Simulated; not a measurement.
# Mg on the Al site in AlP: how the atoms around it move

Mg on the Al site in AlP, a crystal with space group F4̄3m: neutral, in a supercell of 64 atoms whose total spin moment was set to 1 μB. The atoms were relaxed with LDA.

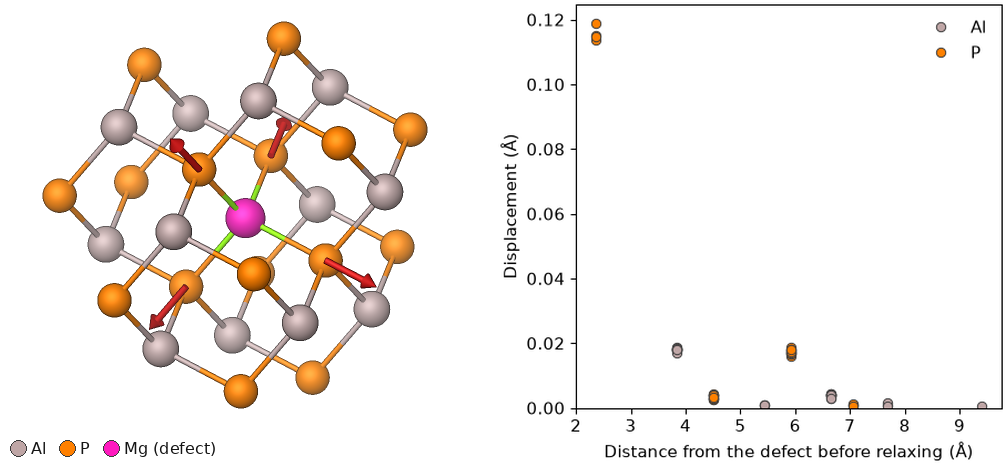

Left: the surroundings of the defect before relaxing, with arrows 13 times as long as the displacements. Right: how far each other atom moves.

The nearest neighbours of the Mg atom are four P. Their distance from it grows from 2.35 to 2.47 Å on average. The largest displacement of another atom is 0.12 Å; beyond 5.4 Å, half the shortest distance between a defect and its periodic image, no atom moves by more than 0.02 Å.

The run (relaxation of atoms, LDA, spin-polarised, MgAl31P32, 64 atoms, k-mesh 1×1×1, cutoff 420 eV) took 55 s on 4 threads of Arm Neoverse V2, shared host.
